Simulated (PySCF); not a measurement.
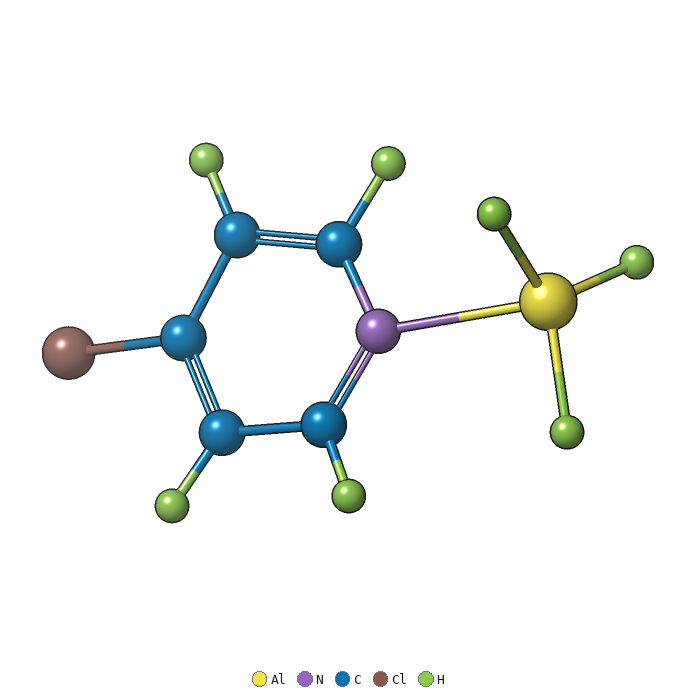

The picture shows a molecular structure as a ball-and-stick model.

Geometry: a frame of a GFN2-xTB molecular-dynamics simulation, not a minimum.

**Give the formula.**

C₅H₇AlClN, 15 atoms: 5 carbon, 7 hydrogen, 1 aluminium, 1 chlorine and 1 nitrogen.

**Count the bonded pairs by element.**

4 C–C, 4 C–H, 3 Al–H, 2 C–N, 1 Al–N, 1 C–Cl.

**Name functional groups in it.**

Among them: C–Cl bond.

**What is its SMILES?**

[AlH3-][n+]1ccc(Cl)cc1

The PBE0/pcSseg-1 NMR shielding run behind this (15 atoms in its input) needed 67 s of wall time on one thread (processor not recorded).
